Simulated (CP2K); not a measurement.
**Near-edge X-ray absorption of chlorooxirane by TDDFT**

Aim: the absorption lines of gas-phase chlorooxirane (Cl L₂,₃ and C K edges), atom by atom, and how they depend on functional, basis and the core-level correction.

Program: CP2K 2026.2. Level of theory: linear-response TDDFT with core-valence separation, all-electron GAPW. Results are calculated unless marked as measured.

## (1) Starting point

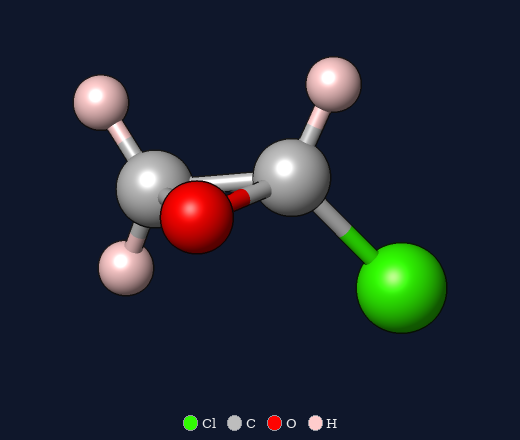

Start, viewed tilted; chlorine green, carbon light grey, oxygen red, hydrogen pink.

Bond lengths: Cl1–C2 1.741 Å, C2–C3 1.499 Å, C2–O4 1.430 Å, C3–O4 1.435 Å, C2–H5 1.081 Å, C3–H6 1.082 Å, C3–H7 1.082 Å. Angles: Cl1–C2–C3 119.7°, Cl1–C2–O4 119.1°, Cl1–C2–H5 111.9°, C3–C2–O4 58.6°, C3–C2–H5 119.6°, O4–C2–H5 118.4°, C2–C3–O4 58.3°, C2–C3–H6 118.2°, C2–C3–H7 119.0°, O4–C3–H6 117.5°, O4–C3–H7 117.3°, H6–C3–H7 114.9°, C2–O4–C3 63.1°.

## (2) Geometry

The start structure is a rough guess, built from the bonding pattern.

run.inp reads:

```
&GLOBAL
  PROJECT mol
  RUN_TYPE GEO_OPT
  PRINT_LEVEL LOW
  PREFERRED_DIAG_LIBRARY SCALAPACK
&END GLOBAL
&MOTION
  &GEO_OPT
    OPTIMIZER BFGS
    MAX_ITER 60
    MAX_FORCE 6.0E-4
    MAX_DR 6.0E-3
    RMS_DR 3.0E-3
  &END GEO_OPT
&END MOTION
&FORCE_EVAL
  &DFT
    BASIS_SET_FILE_NAME BASIS_MOLOPT_UZH
    POTENTIAL_FILE_NAME POTENTIAL_UZH
    CHARGE 0
    &MGRID
      CUTOFF 320
      REL_CUTOFF 40
    &END MGRID
    &SCF
      EPS_SCF 1.0E-6
      MAX_SCF 60
    &END SCF
    &XC
      &XC_FUNCTIONAL PBE
      &END XC_FUNCTIONAL
    &END XC
  &END DFT
  &SUBSYS
    &CELL
      ABC 11 11 11
      PERIODIC XYZ
    &END CELL
    &TOPOLOGY
      &CENTER_COORDINATES
      &END CENTER_COORDINATES
    &END TOPOLOGY
    &COORD
      Cl    1.806000   -1.095700   -0.187100
      C     0.670500    0.203700    0.040300
      C    -0.800600   -0.071300   -0.051300
      O    -0.161600    0.204200    1.203700
      H     1.061000    1.147600   -0.313700
      H    -1.439900    0.697100   -0.465300
      H    -1.135300   -1.085600   -0.226600
    &END COORD
    &KIND Cl
      BASIS_SET TZV2P-MOLOPT-PBE-GTH-q7
      POTENTIAL GTH-PBE-q7
    &END KIND
    &KIND C
      BASIS_SET TZV2P-MOLOPT-PBE-GTH-q4
      POTENTIAL GTH-PBE-q4
    &END KIND
    &KIND O
      BASIS_SET TZV2P-MOLOPT-PBE-GTH-q6
      POTENTIAL GTH-PBE-q6
    &END KIND
    &KIND H
      BASIS_SET TZV2P-MOLOPT-PBE-GTH-q1
      POTENTIAL GTH-PBE-q1
    &END KIND
  &END SUBSYS
&END FORCE_EVAL
```

Run with:

```bash
> OMP_NUM_THREADS=2 cp2k.psmp -i run.inp -o run.out
```

Numbers of over 12 decimals in the logs are rounded to 6 here.

Output:

```text
 [... set-up and first SCF ...]
    14 DIIS/Diag.  0.42E-06    0.6     0.00000039       -44.1152108200 -9.74E-12
  *** SCF run converged in    14 steps ***
  Electronic density on regular grids:        -23.9999999482        0.0000000518
  Core density on regular grids:               23.9999999984       -0.0000000016
  Total charge density on r-space grids:        0.0000000502
  Total charge density g-space grids:           0.0000000502
  Overlap energy of the core charge distribution:               1.22763e-06
[...]
Total charge density on r-space grids:        0.0000000884
  Total charge density g-space grids:           0.0000000884
  Overlap energy of the core charge distribution:               9.62147e-07
  Self energy of the core charge distribution:               -106.125687
  Core Hamiltonian energy:                                     29.274812
  Hartree energy:                                              43.655005
  Exchange-correlation energy:                                -10.922159
  Total energy:                                               -44.118028
 ENERGY| Total FORCE_EVAL ( QS ) energy [hartree]            -44.118028
```

Wall time 67 s (2 threads of Arm Neoverse V2, shared host); peak memory 0.73 GiB.

The optimisation converged. Bond lengths (Å): Cl1–C2 1.778, C2–C3 1.467, C2–O4 1.413, C3–O4 1.467, C–H 1.091 to 1.093.

## (3) Cl L₂,₃ edge, PBEh(45%), aug-pc-1

One atom of each bonding pattern is excited: Cl1 (bonded to C).

run.inp reads:

```
&GLOBAL
  PROJECT mol
  RUN_TYPE ENERGY
  PRINT_LEVEL LOW
  PREFERRED_DIAG_LIBRARY SCALAPACK
&END GLOBAL
&FORCE_EVAL
  &DFT
    BASIS_SET_FILE_NAME EMSL_BASIS_SETS
    POTENTIAL_FILE_NAME POTENTIAL
    AUTO_BASIS RI_XAS MEDIUM
    CHARGE 0
    &MGRID
      CUTOFF 300
      REL_CUTOFF 50
      NGRIDS 5
    &END MGRID
    &QS
      METHOD GAPW
    &END QS
    &POISSON
      PERIODIC NONE
      PSOLVER WAVELET
    &END POISSON
    &SCF
      SCF_GUESS ATOMIC
      EPS_SCF 1.0E-07
      MAX_SCF 60
    &END SCF
    &RELATIVISTIC
      METHOD ZORA
      ZORA_TYPE MP
      TRANSFORMATION ATOM
    &END RELATIVISTIC
    &XC
      &XC_FUNCTIONAL
        &HYB_GGA_XC_PBEH
          _BETA 0.45
        &END HYB_GGA_XC_PBEH
      &END XC_FUNCTIONAL
      &HF
        FRACTION 0.45
        &MEMORY
          MAX_MEMORY 4800
        &END MEMORY
      &END HF
    &END XC
    &XAS_TDP
      &DONOR_STATES
        DEFINE_EXCITED BY_INDEX
        ATOM_LIST 1
        STATE_TYPES 2p
        N_SEARCH 8
        LOCALIZE
      &END DONOR_STATES
      TAMM_DANCOFF T
      N_EXCITED 16
      EXCITATIONS RCS_SINGLET
      EXCITATIONS RCS_TRIPLET
      SOC
      GRID Cl 150 200
      &KERNEL
        RI_REGION 3
        &XC_FUNCTIONAL
          &HYB_GGA_XC_PBEH
            _BETA 0.45
          &END HYB_GGA_XC_PBEH
        &END XC_FUNCTIONAL
        &EXACT_EXCHANGE
          FRACTION 0.45
        &END EXACT_EXCHANGE
      &END KERNEL
    &END XAS_TDP
    &LOCALIZE
    &END LOCALIZE
  &END DFT
  &SUBSYS
    &CELL
      ABC 12 12 12
      PERIODIC NONE
    &END CELL
    &TOPOLOGY
      &CENTER_COORDINATES
      &END CENTER_COORDINATES
    &END TOPOLOGY
    &COORD
      Cl    1.821561   -1.109865   -0.145252
      C     0.638485    0.207248    0.023660
      C    -0.796316   -0.070085   -0.103005
      O    -0.160832    0.210207    1.188658
      H     1.084614    1.159944   -0.265534
      H    -1.474048    0.708684   -0.461515
      H    -1.113464   -1.106133   -0.237012
    &END COORD
    &KIND Cl
      BASIS_SET aug-pc-1
      POTENTIAL ALL
    &END KIND
    &KIND C
      BASIS_SET aug-pc-1
      POTENTIAL ALL
    &END KIND
    &KIND O
      BASIS_SET aug-pc-1
      POTENTIAL ALL
    &END KIND
    &KIND H
      BASIS_SET aug-pc-1
      POTENTIAL ALL
    &END KIND
  &END SUBSYS
&END FORCE_EVAL
```

Output:

```text
[banner, memory and clock lines left out]
 [... set-up lines ...]
 [... banner ...]
 TOTAL NUMBERS AND MAXIMUM NUMBERS
  Total number of            - Atomic kinds:                                   4
                             - Atoms:                                          7
                             - Shell sets:                                    47
                             - Shells:                                        53
                             - Primitive Cartesian functions:                 89
                             - Cartesian basis functions:                    131
                             - Spherical basis functions:                    123
  Maximum angular momentum of the orbital basis functions:                     2
 SCF PARAMETERS         Density guess:                                    ATOMIC
                        max_scf:                                              60
                        max_scf_history:                                       0
                        max_diis:                                              4
                        eps_scf:                                        1.00E-07
                        eps_scf_history:                                0.00E+00
                        eps_diis:                                       1.00E-01
                        eps_eigval:                                     1.00E-05
                        level_shift [a.u.]:                             0.000000
                        Mixing method:                           DIRECT_P_MIXING
                        No outer SCF
 Extrapolation method: initial_guess
 Number of electrons:                                                         40
 Number of occupied orbitals:                                                 20
 Number of molecular orbitals:                                                20
 Number of orbital functions:                                                123
 Number of independent orbital functions:                                    123
 SCF WAVEFUNCTION OPTIMIZATION
  Step     Update method      Time    Convergence         Total energy    Change
     1 P_Mix/Diag. 0.40E+00    6.1     0.42924630      -616.1148515497 -6.16E+02
     2 P_Mix/Diag. 0.40E+00    1.5     0.27975624      -615.6320878687  4.83E-01
     3 P_Mix/Diag. 0.40E+00    1.5     0.16944200      -615.4204247927  2.12E-01
     4 P_Mix/Diag. 0.40E+00    1.5     0.10184178      -615.3224149390  9.80E-02
     5 P_Mix/Diag. 0.40E+00    1.5     0.06440950      -615.2743456219  4.81E-02
     6 DIIS/Diag.  0.48E-02    1.5     0.04373907      -615.2494853361  2.49E-02
     7 DIIS/Diag.  0.12E-02    1.5     0.00049586      -615.2181216934  3.14E-02
     8 DIIS/Diag.  0.18E-02    1.5     0.00128420      -615.2181193049  2.39E-06
     9 DIIS/Diag.  0.38E-03    1.5     0.00031768      -615.2181236362 -4.33E-06
    10 DIIS/Diag.  0.51E-04    1.5     0.00002600      -615.2181238523 -2.16E-07
    11 DIIS/Diag.  0.12E-04    1.5     0.00000753      -615.2181238554 -3.12E-09
    12 DIIS/Diag.  0.93E-05    1.5     0.00000433      -615.2181238555 -1.37E-10
    13 DIIS/Diag.  0.46E-05    1.5     0.00000171      -615.2181238556 -3.29E-11
    14 DIIS/Diag.  0.82E-06    1.5     0.00000055      -615.2181238556 -6.93E-12
    15 DIIS/Diag.  0.23E-06    1.5     0.00000020      -615.2181238556 -9.09E-13
    16 DIIS/Diag.  0.73E-07    1.5     0.00000005      -615.2181238556 -9.09E-13
  *** SCF run converged in    16 steps ***
  Electronic density on regular grids:        -27.4455218661       12.5544781339
  Core density on regular grids:               40.0000000000       -0.0000000000
  Hard and soft densities (Lebedev):         -190.2629835834     -177.7085059726
  Total Rho_soft + Rho1_hard - Rho1_soft      -39.9999994768
  Total charge density (r-space):               0.0000005232
  Total Rho_soft + Rho0_soft (g-space):        -0.0000001677
  Overlap energy of the core charge distribution:               2.78084e-06
  Self energy of the core charge distribution:               -334.209462
  Core Hamiltonian energy:                                   -287.511174
  Hartree energy:                                              99.265254
  Exchange-correlation energy:                                 -8.262004
  Hartree-Fock Exchange energy:                               -21.213981
  GAPW| Exc from hard and soft atomic rho1:                   -19.011343
  GAPW| local Eh = 1 center integrals:                        -44.275417
  Total energy:                                              -615.218124
  !===========================================================================!
  !                              XAS TDP                                      !
  !    Starting TDDFPT driven X-rays absorption spectroscopy calculations     !
  !===========================================================================!
  # Create and initialize the XAS_TDP environment
 LOCALIZE| The spread relative to a set of orbitals is computed
 LOCALIZE| Orbitals to be localized: Those with index between          1 and        8
 LOCALIZE| Spread defined by the Berry phase operator
 LOCALIZE| Optimal unitary transformation generated by Jacobi algorithm
  XAS_TDP| Reference calculation: Restricted Closed-Shell Kohn-Sham
  XAS_TDP| Tamm-Dancoff Approximation (TDA): On
  XAS_TDP| Transition Dipole Representation: VELOCITY
  XAS_TDP| EPS_PGF_XAS: 1.0E-05 (= EPS_PGF_ORB)
  XAS_TDP| EPS_FILTER: 1.0E-10
  XAS_TDP| Radial Grid(s) Info: Kind,  na,  nr
                                  Cl, 150, 200
  XAS_TDP| RI Region's Radius:  3.00 Ang
  XAS_TDP| XC Kernel Functional(s) used for the kernel:
 [... set-up lines ...]
  XAS_TDP| Exact Exchange Kernel: Yes
  EXACT_EXCHANGE| Scale: 0.450
  EXACT_EXCHANGE| Potential : Coulomb
  EXACT_EXCHANGE| EPS_SCREENING: 1.0E-08
  XAS_TDP| Overlap matrix occupation:  1.00
  # Localizing core orbitals for better identification
    Spread Functional     sum_in -w_i ln(|z_in|^2)    sum_in w_i(1-|z_in|^2)
                          sum_in w_i(1-|z_in|^2)/n
    Initial Spread (Berry) :                 1.1122692959        1.1094932201
                                             0.1386866525
    Localization by iterative Jacobi rotation
    Localization  for spin   1 converged in   2926 iterations
    Spread Functional     sum_in -w_i ln(|z_in|^2)    sum_in w_i(1-|z_in|^2)
                          sum_in w_i(1-|z_in|^2)/n
    Total Spread (Berry) :                   0.9345087101        0.9327689033
                                             0.1165961129
  # Diagonalize localized MOs wrt the KS matrix in the subspace of each excited
    atom for better donor state identification.
  # Assign the relevant subset of the    8  lowest energy MOs to excited atoms
                    Associated    Associated        Distance to   MO spread (Ang^2)
  Spin  MO index    atom index     atom kind    MO center (Ang)   -w_i ln(|z_ij|^2)
     1         1             1            Cl          1.242E-06           3.130E-03
     1         5             1            Cl          1.438E-03           6.536E-02
     1         6             1            Cl          1.355E-03           5.754E-02
     1         7             1            Cl          1.993E-05           5.746E-02
     1         8             1            Cl          2.331E-05           5.744E-02
  # Integrating the xc kernel on the atomic grids ...
      Excited atom, natoms in RI_REGION:
                 1                    6
  # Computing the RI 3-center Coulomb integrals ...
  # Computing the RI 3-center Exchange integrals for batch    1(/   1) of 1 atoms of kind: Cl
  # Start of calculations for donor state of type 2p for atom   1 of kind Cl
    The following localized MO(s) have been associated with the donor state(s)
    based on the overlap with the components of a minimal STO basis:
                                             Spin   MO index     overlap(sum)
                                                1          6          1.66136
                                                1          7          1.49458
                                                1          8          1.42419
    The next best overlap for spin 1 is 0.00832 for MO with index    5
    Mulliken population analysis retricted to the associated MO(s) yields:
                                                  Spin  MO index     charge
                                                     1         6      1.001
                                                     1         7      1.000
                                                     1         8      1.001
    Calculations done:
    First singlet XAS excitation energy (eV):                199.641073
    First triplet XAS excitation energy (eV):                199.412911
    First SOC XAS excitation energy (eV):                    198.889333
  !===========================================================================!
  !     End of TDDFPT driven X-rays absorption spectroscopy calculations      !
  !===========================================================================!
 ENERGY| Total FORCE_EVAL ( QS ) energy [hartree]           -615.218124
```

Wall time 36 s (2 threads); peak memory 1.3 GiB; 59 s of CPU time.

123 basis functions. The leading line of an atom is its first one with 35 % of the strongest within 2.5 eV of its lowest line over the strength cut. The first lines with a strength over 0.0003, states within 0.01 eV together:

| atom | energy (eV) | states | strength, one atom |
| --- | --- | --- | --- |
| Cl1 (bonded to C) | 199.03 | 2 | 0.0065 |
|  | 200.55 | 2 | 0.0043 |
|  | 201.55 | 2 | 0.0010 |
|  | 201.67 | 2 | 0.0007 |
|  | 201.70 | 1 | 0.0012 |
|  | 202.86 | 1 | 0.0004 |
|  | 203.00 | 1 | 0.0005 |

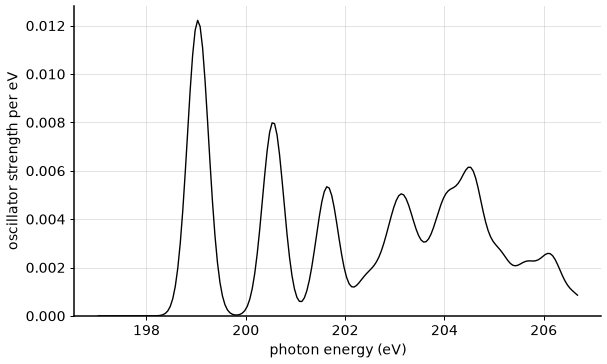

The Cl L₂,₃ spectrum of all atoms, Gaussian full width 0.5 eV.

## (4) GW2X correction, Cl L₂,₃ edge

Changed: GW2X switched on. The orbitals of the earlier run with this functional and basis are copied in, so most of the SCF is skipped.

run.inp: that of step 3 with these lines changed.

```diff
@@ -25,3 +25,3 @@
     &SCF
-      SCF_GUESS ATOMIC
+      SCF_GUESS RESTART
       EPS_SCF 1.0E-07
@@ -72,2 +72,4 @@
       &END KERNEL
+      &GW2X
+      &END GW2X
     &END XAS_TDP
```

Output:

```text
 [... SCF ...]
 Total energy:                                              -615.218124
 [...]
  # Start of calculations for donor state of type 2p for atom   1 of kind Cl
    The following localized MO(s) have been associated with the donor state(s)
    based on the overlap with the components of a minimal STO basis:
                                             Spin   MO index     overlap(sum)
                                                1          6          1.66136
                                                1          7          1.49458
                                                1          8          1.42419
    The next best overlap for spin 1 is 0.00832 for MO with index    5
    Mulliken population analysis retricted to the associated MO(s) yields:
                                                  Spin  MO index     charge
                                                     1         6      1.001
                                                     1         7      1.000
                                                     1         8      1.001
    - GW2X correction for donor MO with spin  1 and MO index    6:
                             iteration                convergence (eV)
                                     1                        9.910489
                                     2                        0.975223
                                     3                        0.004639
      Final GW2X shift for this donor MO (eV):   3.690698
    - GW2X correction for donor MO with spin  1 and MO index    7:
                             iteration                convergence (eV)
                                     1                        9.956070
[...]
Final GW2X shift for this donor MO (eV):   3.778318
    - GW2X correction for donor MO with spin  1 and MO index    8:
                             iteration                convergence (eV)
[...]
2                        0.988545
                                     3                        0.004772
      Final GW2X shift for this donor MO (eV):   3.778018
    Calculations done:
    First singlet XAS excitation energy (eV):                203.419119
    First triplet XAS excitation energy (eV):                203.107679
    First SOC XAS excitation energy (eV):                    202.611028
    Ionization potentials for XPS (GW2X + SOC):              208.604515
                                                             207.174044
                                                             207.029666
  !===========================================================================!
  !     End of TDDFPT driven X-rays absorption spectroscopy calculations      !
  !===========================================================================!
 ENERGY| Total FORCE_EVAL ( QS ) energy [hartree]           -613.872975
```

Run time: 14 s. Hardware: 2 threads; peak memory 1.2 GiB; 22 s of CPU time.

The closing ENERGY line (-613.873 Ha) differs from the SCF total energy (-615.218 Ha); it is printed after the GW2X step and isn't used here.

The lowest line over the strength cut lies at 202.80 eV, against 199.03 eV (PBEh(45%), aug-pc-1).

Core ionisation energies at this level: Cl1 207.03/207.17/208.60 eV; the 2p½ level lies 1.50 eV above the 2p3/2 pair.

[end of part 1 of 3]

[Banner, clock and machine lines of the logs are left out without a mark of their own.]

[Logs are printed without paths, hosts, clocks, repeated set-up lines and the standing remarks that a program may print on its own settings, such as how far it seeks lower states.]

[Hosts, paths, dates, database ids (printed as entryN), source tags and the programs' standing remarks are cut or masked in the printed files.]
